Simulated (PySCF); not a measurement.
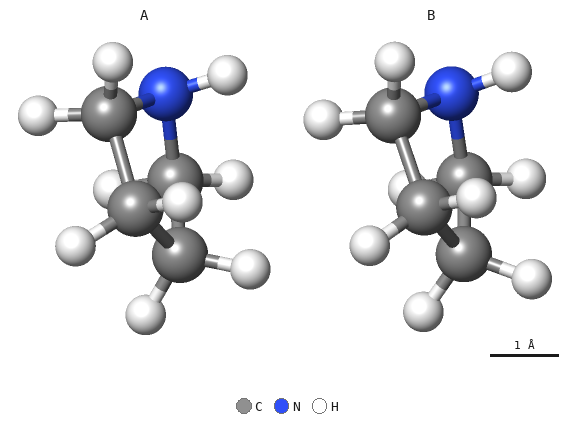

Two geometries of C₄H₉N, drawn at one scale. One is the start of a relaxation, the other its converged end. The picture is a ball-and-stick view, seen from a free direction.

All numbers below come from PySCF 2.14.0, density-fitted response routines, PBE0-D3(BJ)/def2-TZVP geometry optimisation, gas phase. 

Which of the two is the end point?

Answer. Structure B is the relaxed one. The start comes from GFN2-xTB. Its atoms were then displaced at random by about 0.01 Å. The energy falls by 10.5 kJ/mol in 5 geometry steps. The atom that moves furthest after the best rigid fit is an H atom (0.17 Å). Largest moves by element: H 0.17 Å, C 0.06 Å, N 0.04 Å. Some distances before and after: C–N 1.402 → 1.457 Å, C–C 1.575 → 1.545 Å, C–H 1.116 → 1.095 Å, C–H 1.072 → 1.092 Å. Bond angles that change, for instance: C–C–H 107.8° → 111.3°, H–C–H 110.2° → 106.9°, C–N–H 111.2° → 108.7°. Cost: 95 s on 1 thread of Arm Neoverse V1, with other jobs on the host.
